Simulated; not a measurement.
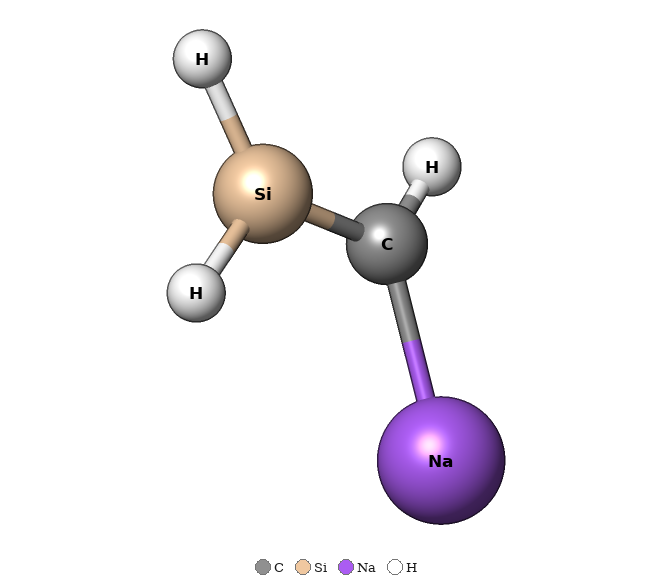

Ball-and-stick drawing of a structure. Every bond is drawn as one stick, whatever its order.

The geometry was computed by an optimisation with PBE-D4/def2-SVP. No frequency run is at hand to confirm it as a minimum.

Identify the structure.

Formula CH₃NaSi. This geometry has Cs symmetry. All atoms lie on one plane. Coordination: 1 C trigonal planar; 1 Si trigonal planar.

The calculation behind this (6 atoms in its input) took 33 s of wall time on 2 threads of Arm Neoverse V1. The host was shared, so the time is rough. The program was a development build.
